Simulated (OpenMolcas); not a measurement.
# B97-1/Sadlej_pVTZ (RICD fitting) run of C3H2Cl+ (SMILES Clc1c[cH+]1)

Aim: the vertical singlet–triplet gap of C3H2Cl+ at B97-1/Sadlej_pVTZ (RICD fitting), from 2 runs. 

The calculation is run with OpenMolcas 26.06.

3 further runs of the same task are left out: 1 that didn't finish, 2 set aside as unsound or not needed.

## 1. The system as given

C3H2Cl+ has 6 atoms, charge +1, and is taken as a singlet. SMILES: `Clc1c[cH+]1`. Geometry: relaxed at GFN2-xTB.

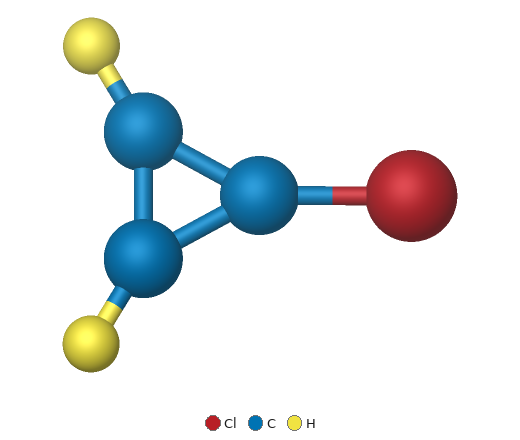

The structure, seen from a chosen angle (chlorine red, carbon blue, hydrogen yellow).

## 2. A single-point energy at B97-1/Sadlej_pVTZ (RICD fitting)

File mol.input:

```
* C3H2Cl Kohn-Sham DFT
&gateway
coord
6
bohr
Cl    -3.23589143     0.44363211     2.97510922
C     -1.01637030     0.13808229     0.93358140
C      1.09691043    -1.15226050    -0.02040904
C      0.26682933     0.96549887    -1.23658008
H      2.41748884    -2.68507406     0.10590025
H      0.47103313     2.29012130    -2.75760174
basis
Sadlej_pVTZ
group
NoSym
ricd
&seward
&scf
charge
1
ksdft
HYB_GGA_XC_B97_1
prorbitals
1
```

Started as:

```sh
$ export MOLCAS_MEM=1860
$ pymolcas mol.input > mol.log
```

The log of the run:

```text
--- Start Module: gateway ---
[...]
--- Stop Module: gateway /rc=_RC_ALL_IS_WELL_ ---
--- Start Module: seward ---
[...]
      Basis functions          122
--- Stop Module: seward /rc=_RC_ALL_IS_WELL_ ---
[...]
--- Start Module: scf ---
[...]
       Convergence after  16 Iterations
[...]
::    Total KS-DFT energy                            -575.2674566408
[...]
      Total spin, S                                     0.0000000000
[...]
      Total electronic charge=   36.000000
      Total            charge=    1.000000
[...]
      Dipole Moment (debye):
      Origin of the operator (angstrom)=   -0.7691    0.1054    0.7068
                   X=  3.0595E+00               Y= -4.1917E-01               Z= -2.8107E+00           Total=  4.1757E+00
      Center of Charge (angstrom)
[...]
--- Stop Module: scf /rc=_RC_ALL_IS_WELL_ ---
[...]
```

Wall time 11 s (1 thread of Intel Xeon 6975P-C (Granite Rapids), shared host); peak memory 0.24 GiB.

## 3. The triplet at the same level

File mol.input:

```
&gateway
 coord
 6
 bohr
 Cl    -3.23589143     0.44363211     2.97510922
 C     -1.01637030     0.13808229     0.93358140
 C      1.09691043    -1.15226050    -0.02040904
 C      0.26682933     0.96549887    -1.23658008
 H      2.41748884    -2.68507406     0.10590025
 H      0.47103313     2.29012130    -2.75760174
 basis=Sadlej_pVTZ
 group=NoSym
 ricd

&seward

&scf
 uhf
 charge=1
 spin=3
 ksdft=HYB_GGA_XC_B97_1
 prorbitals=1
```

Started as:

```sh
$ export MOLCAS_MEM=1860
$ pymolcas mol.input > mol.log
```

The log of the run:

```text
--- Start Module: gateway ---
[...]
--- Stop Module: gateway /rc=_RC_ALL_IS_WELL_ ---
--- Start Module: seward ---
[...]
      Basis functions          122
--- Stop Module: seward /rc=_RC_ALL_IS_WELL_ ---
[...]
--- Start Module: scf ---
[...]
       Convergence after  18 Iterations
[...]
::    Total KS-DFT energy                            -575.0750804501
[...]
      Total spin, S                                     1.0018939538
[...]
      Dipole Moment (debye):
      Origin of the operator (angstrom)=   -0.7691    0.1054    0.7068
                   X=  1.8505E+00               Y= -2.5338E-01               Z= -1.6968E+00           Total=  2.5235E+00
      Center of Charge (angstrom)
[...]
--- Stop Module: scf /rc=_RC_ALL_IS_WELL_ ---
[...]
```

Wall time 19 s (1 thread of Intel Xeon 6975P-C (Granite Rapids), shared host); peak memory 0.24 GiB.

## 4. Summary of results

Level: B97-1/Sadlej_pVTZ (RICD fitting).

| quantity | value |
| --- | --- |
| singlet: total energy | -575.26746 Eh |
| singlet: HOMO energy | -14.72 eV |
| singlet: LUMO energy | -7.68 eV |
| singlet: HOMO–LUMO gap | 7.04 eV |
| triplet: total energy | -575.07508 Eh |
| triplet: HOMO energy (highest over α and β) | -9.74 eV |
| triplet: ⟨S²⟩ | 2.006 |
| vertical energy of the triplet above the singlet | 5.235 eV |

At this shape the triplet lies 5.23 eV (121 kcal/mol) above the singlet.
